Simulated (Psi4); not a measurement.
# Run report: SF2, field calculation

The run: field calculation of SF2 (sulfur difluoride). Method and program: FNO-MP4/6-31G**, RHF, in an applied electric field (Psi4 1.11).

The geometry comes from this level: GFN2-xTB.

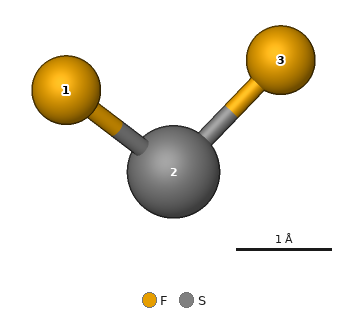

**Figure 1.** The structure as given in the input (ball-and-stick view, seen at a tilt; atoms are numbered from 1 in the order of the input).

### The input (input.inp)
```
memory 1.6 GB

molecule geom {
  F
  S 1 r2
  F 2 r3 1 a3

  r2 = 1.632318
  r3 = 1.632139
  a3 = 97.16102
  symmetry c1
  no_reorient
  no_com
}

set {
  reference rhf
  scf_type df
  freeze_core true
  occ_tolerance 0.0001
  perturb_h true
  perturb_with dipole
  perturb_dipole [-0.0, -0.001, -0.0]
}

energy("fno-mp4/6-31G**")
```

Launch command:
```bash
psi4 -n 1 input.inp input.out
```

### What the program printed
```
Psi4 1.11 release

   => Loading Basis Set <=

    Name: 6-31G**
    Role: ORBITAL
    Keyword: BASIS

         ---------------------------------------------------------
                                   SCF
                              RHF Reference
                        1 Threads,   1525 MiB Core
         ---------------------------------------------------------

  ==> Geometry <==

    Molecular point group: c1
    Full point group: Cs

    Geometry (in Angstrom), charge = 0, multiplicity = 1:

       Center              X                  Y                   Z               Mass
    ------------   -----------------  -----------------  -----------------  -----------------
         F           -0.439712127635     1.244345098457     0.000000000000    18.998403162730
         S           -0.439712127635    -0.387972901543     0.000000000000    31.972071174400
         F            1.179695763132    -0.591432476505     0.000000000000    18.998403162730

  Running in c1 symmetry.

  Rotational constants: A =      0.83267  B =      0.29614  C =      0.21845 [cm^-1]
  Rotational constants: A =  24962.87951  B =   8878.05054  C =   6548.92480 [MHz]
  Nuclear repulsion =  110.881515639136509

  Charge       = 0
  Multiplicity = 1
  Electrons    = 34
  Nalpha       = 17
  Nbeta        = 17

  ==> Algorithm <==

  SCF Algorithm Type is DF.
  DIIS enabled.
  MOM disabled.
  Fractional occupation disabled.
  Guess Type is SAD.
  Energy threshold   = 1.00e-08
  Density threshold  = 1.00e-08
  Integral threshold = 1.00e-12

  ==> Primary Basis <==

  Basis Set: 6-31G**
    Blend: 6-31G**
    Number of shells: 20
    Number of basis functions: 49
    Number of Cartesian functions: 49
    Spherical Harmonics?: false
    Max angular momentum: 2

   => Loading Basis Set <=

    Name: (6-31G** AUX)
    Role: JKFIT
    Keyword: DF_BASIS_SCF

  ==> Integral Setup <==

  DFHelper Memory: AOs need 0.006 GiB; user supplied 1.118 GiB.
  SCF_SUBTYPE=INCORE selected. In-core MEM_DF algorithm will be used.
  Using in-core AOs.

  ==> MemDFJK: Density-Fitted J/K Matrices <==

    J tasked:                   Yes
    K tasked:                   Yes
    wK tasked:                   No
    Memory [MiB]:              1144
    Algorithm:                 Core
    Schwarz Cutoff:           1E-12
    Mask sparsity (%):       0.2499
    Fitting Condition:        1E-10

   => Auxiliary Basis Set <=

  Basis Set: (6-31G** AUX)
    Blend: CC-PVDZ-JKFIT
    Number of shells: 84
    Number of basis functions: 292
    Number of Cartesian functions: 292
    Spherical Harmonics?: false
    Max angular momentum: 3

  Perturbing V by -0.001000 mu(y).
  Minimum eigenvalue in the overlap matrix is 7.7035899023E-03.
  Reciprocal condition number of the overlap matrix is 1.6490922929E-03.
    Using symmetric orthogonalization.

  ==> Pre-Iterations <==

  SCF Guess: Superposition of Atomic Densities via on-the-fly atomic UHF (no occupation information).

   -------------------------
    Irrep   Nso     Nmo
   -------------------------
     A         49      49
   -------------------------
    Total      49      49
   -------------------------

  ==> Iterations <==

                           Total Energy        Delta E     RMS |[F,P]|

   @DF-RHF iter SAD:  -595.67981429012968   -5.95680e+02   0.00000e+00
   @DF-RHF iter   1:  -596.25672158154623   -5.76907e-01   6.96397e-03 DIIS/ADIIS
   @DF-RHF iter   2:  -596.29594059884516   -3.92190e-02   3.88276e-03 DIIS/ADIIS
   @DF-RHF iter   3:  -596.30772518341280   -1.17846e-02   6.92685e-04 DIIS/ADIIS
   @DF-RHF iter   4:  -596.30827899989913   -5.53816e-04   1.52307e-04 DIIS/ADIIS
   @DF-RHF iter   5:  -596.30833158092014   -5.25810e-05   3.82383e-05 DIIS
   @DF-RHF iter   6:  -596.30833694005184   -5.35913e-06   1.09803e-05 DIIS
   @DF-RHF iter   7:  -596.30833744203562   -5.01984e-07   2.28581e-06 DIIS
   @DF-RHF iter   8:  -596.30833745647635   -1.44407e-08   9.17929e-07 DIIS
   @DF-RHF iter   9:  -596.30833745735799   -8.81641e-10   1.48368e-07 DIIS
   @DF-RHF iter  10:  -596.30833745740392   -4.59295e-11   2.84752e-08 DIIS
   @DF-RHF iter  11:  -596.30833745740711   -3.18323e-12   7.38388e-09 DIIS
  Energy and wave function converged.

  ==> Post-Iterations <==

    Orbital Energies [Eh]
    ---------------------

    Doubly Occupied:

       1A    -92.119086     2A    -26.339844     3A    -26.338753
       4A     -9.111189     5A     -6.793643     6A     -6.791820
       7A     -6.787592     8A     -1.641292     9A     -1.603120
      10A     -0.978244    11A     -0.741590    12A     -0.725392
      13A     -0.724017    14A     -0.682418    15A     -0.647511
      16A     -0.594657    17A     -0.402551

    Virtual:

      18A      0.086460    19A      0.143385    20A      0.405953
      21A      0.481476    22A      0.505917    23A      0.520215
      24A      0.887808    25A      0.909873    26A      0.920825
      27A      1.031698    28A      1.124640    29A      1.419369
      30A      1.447997    31A      1.541616    32A      1.542955
      33A      1.583328    34A      1.629433    35A      1.823902
      36A      1.910189    37A      2.098801    38A      2.104437
      39A      2.113180    40A      2.120628    41A      2.179173
      42A      2.219769    43A      2.265668    44A      2.328066
      45A      2.845118    46A      3.059505    47A      4.191305
      48A      4.309672    49A      4.380312

    Final Occupation by Irrep:
              A
    DOCC [    17 ]
    NA   [    17 ]
    NB   [    17 ]

  @DF-RHF Final Energy:  -596.30833745740711

   => Energetics <=

    Nuclear Repulsion Energy =            110.8815156391365093
    One-Electron Energy =               -1048.3342670357260431
    Two-Electron Energy =                 341.1444139391824137
    Total Energy =                       -596.3083374574071058

Computation Completed

Properties will be evaluated at   0.000000,   0.000000,   0.000000 [a0]

Properties computed using the SCF density matrix

 Multipole Moments:

 ------------------------------------------------------------------------------------
     Multipole            Electronic (a.u.)      Nuclear  (a.u.)        Total (a.u.)
 ------------------------------------------------------------------------------------

 L = 1.  Multiply by 2.5417464519 to convert [e a0] to [Debye]
 Dipole X            :          0.1436701           -0.7096702           -0.5660001
 Dipole Y            :          0.1459581           -0.6261661           -0.4802080
 Dipole Z            :          0.0000000            0.0000000            0.0000000
 Magnitude           :                                                    0.7422640

 ------------------------------------------------------------------------------------

	total time  =          0 seconds =       0.00 minutes
 MINTS: Wrapper to libmints.

   Calculation information:
      Number of threads:                 1
      Number of atoms:                   3
      Number of AO shells:              20
      Number of SO shells:              20
      Number of primitives:             57
      Number of atomic orbitals:        49
      Number of basis functions:        49

      Number of irreps:                  1
      Integral cutoff                 1.00e-12
      Number of functions per irrep: [  49 ]

 OEINTS: Overlap, kinetic, potential, dipole, and quadrupole integrals
         stored in file 35.

      Computing two-electron integrals...done
      Computed 338550 non-zero two-electron integrals.
        Stored in file 33.

        *******************************************************
        *                                                     *
        *               Frozen Natural Orbitals               *
        *                                                     *
        *******************************************************

        ==> Transform (OV|OV) integrals <==

	Presorting SO-basis two-electron integrals.
	Sorting File: SO Ints (nn|nn) nbuckets = 1
	Constructing frozen core operators
	Starting first half-transformation.
	Sorting half-transformed integrals.
	First half integral transformation complete.
	Starting second half-transformation.
	Two-electron integral transformation complete.

        ==> Build MP2 amplitudes, OPDM, and NOs <==

        OS MP2 correlation energy:            -0.343661807009
        SS MP2 correlation energy:            -0.128292315539
        MP2 correlation energy:               -0.471954122548
      * MP2 total energy:                   -596.780291579955

        Cutoff for significant NO occupancy: 1.000e-04

        No. virtuals per irrep (original):  [  32 ]
        No. virtuals per irrep (truncated): [  31 ]

        Retaining 31 of 32 virtual orbitals.

	total time  =          0 seconds =       0.00 minutes

        ==> Transform all two-electron integrals <==

	Presorting SO-basis two-electron integrals.
	Sorting File: SO Ints (nn|nn) nbuckets = 1
	Constructing frozen core operators
	Starting first half-transformation.
	Sorting half-transformed integrals.
	First half integral transformation complete.
	Starting second half-transformation.
	Two-electron integral transformation complete.

	total time  =          0 seconds =       0.00 minutes

        **********************************************************
        *                                                        *
        *                   CCSD Integral Sort                   *
        *                                                        *
        **********************************************************

        CC integral sort will use                     11.26 mb

        Number of (ab|cd) temporary files:                2
        Number of (ab|ci) temporary files:                3
        Starting temporary file number:                 270

        Initial sort........done.

        Sort (IJ|KL)........done.
        Sort (IJ|KA) 1/2....done.
        Sort (IJ|KA) 2/2....done.
        Sort (IA|JB)........done.
        Sort (IJ|AB)........done.
        Sort (IA|BC) 1/3....done.
        Sort (IA|BC) 2/3....done.
        Sort (IA|BC) 3/3....done.
        Sort (AB|CD) 1/2....done.
        Sort (AB|CD) 2/2....done.

	total time  =          0 seconds =       0.00 minutes

        *****************************************************
        *                                                   *
        *                        MP4                        *
        *                                                   *
        *****************************************************

  ==> Input parameters <==

        Freeze core orbitals?                 yes
        Use frozen natural orbitals?          yes
        r_convergence:                  1.000e-07
        e_convergence:                  1.000e-06
        Number of DIIS vectors:                 8
        Number of frozen core orbitals:         7
        Number of active occupied orbitals:    10
        Number of active virtual orbitals:     31
        Number of frozen virtual orbitals:      1

  ==> Memory <==

        available memory =                           1525.88 mb
        minimum memory requirements for QCISD =         2.22 mb
        (T) algorithm:                                  1.74 mb (low-memory)
        memory requirements for QCISD(T) =              1.74 mb

  ==> Define tiling <==

        v(ab,cd) diagrams will be evaluated in   1 blocks.
        v(ab,ci) diagrams will be evaluated in   1 blocks over ov2.
        v(ab,ci) diagrams will be evaluated in   1 blocks over ov.

  Allocate cpu memory (     4.50 mb).....done.
  Initialize cpu memory..................done.

  ==> MP4(SDQ) <==

        1st-order doubles amplitudes...............done.
        MP2 energy.................................done.
        MP3 energy.................................done.
        2nd-order singles and doubles amplitudes...done.
        MP4(SD)....................................done.
        MP4(Q).....................................done.

        OS MP2 FNO correction:               -0.000547891790
        SS MP2 FNO correction:               -0.000093357799
        MP2 FNO correction:                  -0.000641249589

        OS MP2 correlation energy:            -0.343661807009
        SS MP2 correlation energy:            -0.128292315539
        MP2 correlation energy:               -0.471954122548
      * MP2 total energy:                   -596.780291579955

        OS MP2.5 correlation energy:          -0.351792614972
        SS MP2.5 correlation energy:          -0.122122671227
        MP2.5 correlation energy:             -0.473915286199
      * MP2.5 total energy:                 -596.782252743606

        OS MP3 correlation energy:            -0.359923422934
        SS MP3 correlation energy:            -0.115953026916
        MP3 correlation energy:               -0.475876449850
      * MP3 total energy:                   -596.784213907257

        OS MP4(SDQ) correlation energy:       -0.371821281560
        SS MP4(SDQ) correlation energy:       -0.112505518392
        MP4(SDQ) correlation energy:          -0.488141668876
      * MP4(SDQ) total energy:              -596.796479126283

	total time  =          0 seconds =       0.00 minutes

        ==> Resort (ov|vv) integrals for low-memory (T) computation <==

        *******************************************************
        *                                                     *
        *                       MP4(T)                        *
        *                                                     *
        *******************************************************

        Using low-memory algorithm.

        num_threads:                      1
        available memory:        1525.88 mb
        memory requirements:        1.74 mb

        Number of abc combinations: 5456

        Computing (T) correction...

        % complete  total time
              10.0         0 s
              20.0         0 s
              30.0         0 s
              40.0         0 s
              50.0         0 s
              60.0         0 s
              70.0         0 s
              80.0         0 s
              90.0         0 s

        MP4(T) correlation energy:              -0.012417416291

        MP4(SDTQ) correlation energy:           -0.500559085167
      * MP4(SDTQ) total energy:               -596.808896542574

	total time  =          0 seconds =       0.00 minutes

    Psi4 run time: 0:00:01.20
```

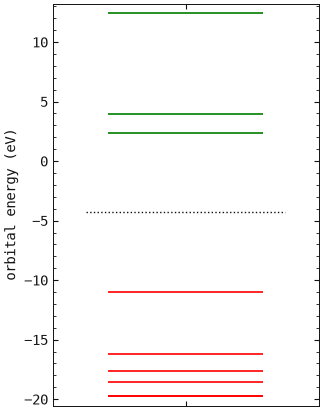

**Figure 2.** Orbital energies near the frontier (SCF reference); the dotted line parts filled from empty levels, and levels within 0.02 eV of each other stand side by side. Highest filled −10.95 eV, lowest empty 2.35 eV, 13.30 eV apart.

### Results in brief

```tsv
quantity	value
outcome	converged
total energy	−596.808897 hartree
SCF energy	−596.308337 hartree
MP2 energy	−596.780292 hartree
correlation energy	−0.500559 hartree
basis functions	49
HOMO of the SCF reference	−10.95 eV
LUMO of the SCF reference	2.35 eV
hardware	1 thread of AMD EPYC (Zen 5), 16 GiB of memory available, shared host
wall time	1.8 s
peak memory	0.22 GiB
```
